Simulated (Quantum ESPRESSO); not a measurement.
# Band gap under strain: black phosphorene monolayer

Runs of a black phosphorene monolayer, by PBE in Quantum ESPRESSO; each point is a run of its own.

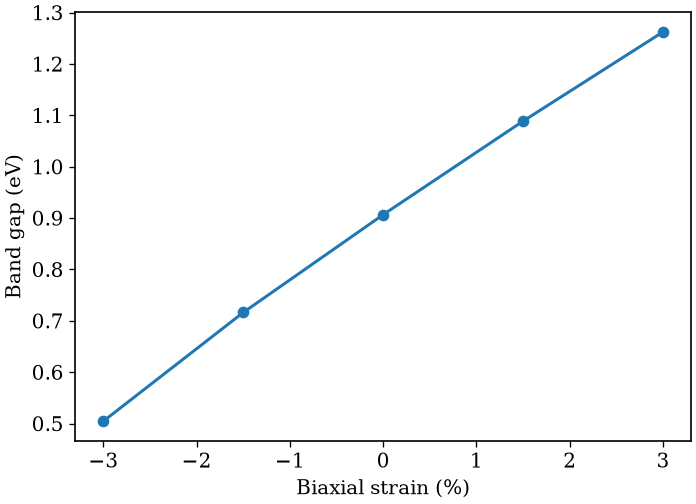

The gap is 0.91 eV in the starting cell, from which the strain counts, 0.50 eV at −3 % and 1.26 eV at +3 %. The gaps are taken between the mesh's k-points, so a finer mesh can make them a little smaller.

Values given without a source come from calculations.

The run (Quantum ESPRESSO, whole script of 5 runs, PBE, P, k-mesh 8×12×1, cutoff 40 Ry) took 11 min on 2 MPI ranks of Arm Neoverse V1, shared host.

[This study's Quantum ESPRESSO runs used version 7.5.]
